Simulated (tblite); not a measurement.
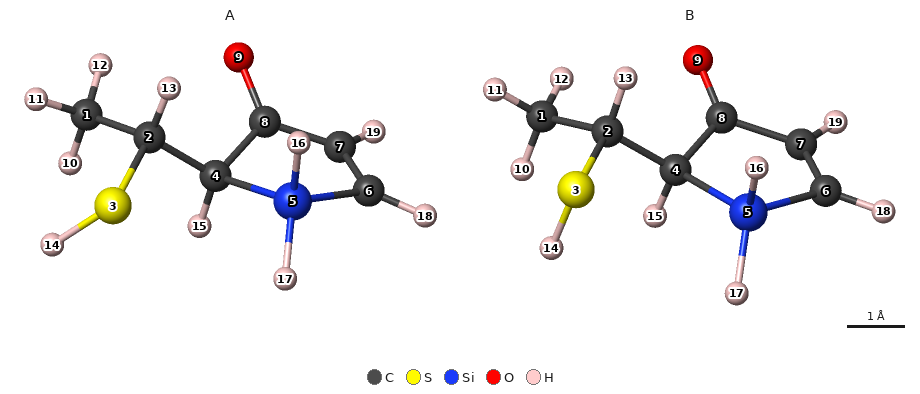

Two geometries of C6H10OSSi, drawn at one scale. One is the start of a relaxation, the other its converged end. A ball-and-stick model, seen from a free direction.

Level of theory: GFN2-xTB geometry optimisation, gas phase in tblite. 

Which of the two is the end point?

Answer. Structure B is the relaxed one. The energy falls by 19.7 kcal/mol in 97 geometry steps. H14 moves most after the best rigid fit: 0.70 Å. By element the largest moves are H 0.70 Å, S 0.38 Å, O 0.21 Å, Si 0.21 Å, C 0.13 Å. Near-neighbour distances that change, for instance: C8–O9 1.284 → 1.210 Å, C7–C8 1.407 → 1.478 Å, S3–H14 1.397 → 1.332 Å, S3–Si5 3.222 → 3.176 Å. Among the angles between lasting bonds that change: C2–S3–H14 109.1° → 95.8°, Si5–C4–C8 93.9° → 104.5°, Si5–C6–C7 105.8° → 111.6°. Groups turn about C2–S3 by about 30°. The run took 0.92 s on 1 thread of Arm Neoverse V1, with other jobs on the host.
